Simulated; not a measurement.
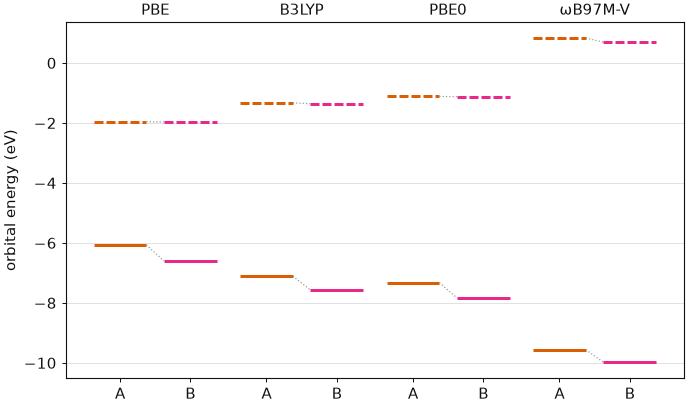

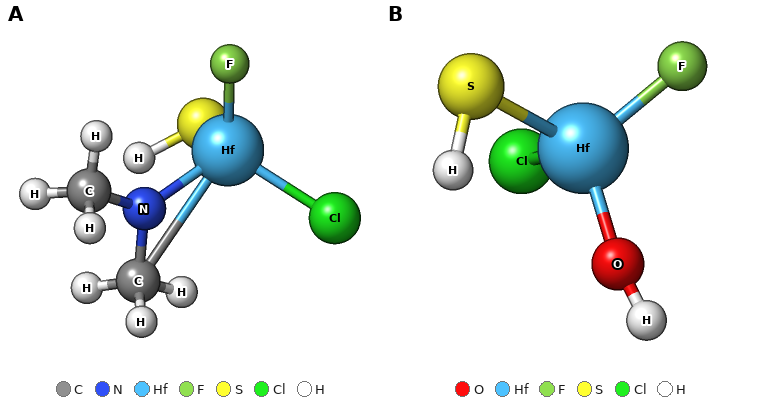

One change: A, C₂H₇ClFHfNS (SMILES C[N](C)[Hf]([F])([SH])[Cl]), becomes B, HfH₂SOClF (SMILES [OH][Hf@]([F])([SH])[Cl]). C₂H₆N (bound through N) on Hf is replaced by OH. HOMO (solid) and LUMO (dashed) computed in def2-TZVPP at PBE0-D4/def2-TZVP geometries, both minima by their frequencies, gas phase. Empty levels above zero depend strongly on the basis.

### What does the change do to HOMO and LUMO?

PBE: the HOMO falls by 0.54 eV, the LUMO hardly moves, and the separation goes from 4.11 to 4.64 eV. B3LYP: the HOMO falls by 0.46 eV, the LUMO falls by 0.03 eV, and the separation goes from 5.78 to 6.21 eV. PBE0: the HOMO falls by 0.51 eV, the LUMO hardly moves, and the separation goes from 6.20 to 6.71 eV. ωB97M-V: the HOMO falls by 0.42 eV, the LUMO falls by 0.14 eV, and the separation goes from 10.39 to 10.67 eV.

### Do the functionals agree on the effect?

They agree on the direction for both levels; the HOMO shift lies between −0.54 and −0.42 eV and the LUMO shift between −0.14 and −0.01 eV, while the separations themselves differ by up to 6.3 eV between functionals.

Known limits of this run: core potentials past krypton; spin-orbit coupling is left out, and with Hf it can shift these values; one conformer of each flexible molecule.
